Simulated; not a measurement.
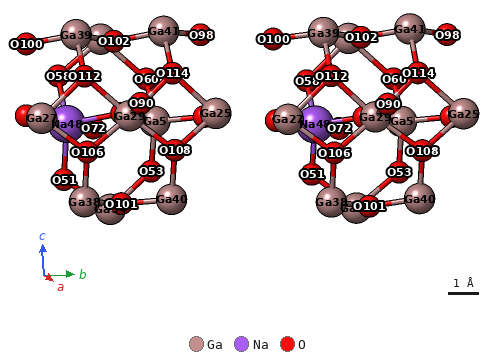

Two geometries of a defect cell of composition Ga47NaO72 (cell charge +1), drawn at one scale. One is the start of a relaxation, the other its converged end. Style: ball-and-stick. Shown: the atoms within 4.2 Å of the atom that moves most (axes of the cell of the calculation (origin shifted)), slightly off an axis.

Computed with DFT, PBEsol, PAW, plane waves. Set-up: plane-wave cutoff 420 eV; k-point mesh 1 × 1 × 1; mesh shifted by (0.25, 0.25, 0.25); collinear spin; atoms relaxed in a fixed cell; force threshold 0.03 eV/Å; at most 80 steps.

Which one is relaxed?

The left one is the relaxed one. Over 5 geometry steps the energy falls by 2.774 eV per cell of the calculation. Largest force component: 3.4 eV/Å at the start, 0.022 eV/Å at the end. The largest moves, 0.25 Å, are those of O atoms. By element the largest moves are O 0.25 Å, Na 0.10 Å, Ga 0.09 Å. The cell stays as it was. Near-neighbour distances that change, for instance: Na–O 1.809 → 2.104 Å, Na–O 1.874 → 2.103 Å, Na–O 1.875 → 2.043 Å, Na–O 1.903 → 2.050 Å. Bond angles that change, for instance: Ga–O–Na 112.6° → 101.9°, Ga–O–Ga 123.6° → 132.2°, O–Na–O 113.2° → 105.2°.

Limits of the set-up: the cell is charged, on a uniform background, and energies carry no finite-size correction.

Cost: the PBEsol relaxation behind this (120 atoms in its input) took 14 s of wall time on one NVIDIA GB200 GPU, with 8 threads of Arm Neoverse V2. The command was `dft run in.yaml --threads 8 --pin off --max-ram 118750MiB --runs-dir r --events-out ev --progress --plain --backend cuda --devices 0, --max-vram 170GiB`. The host was shared, and the program was a development build.
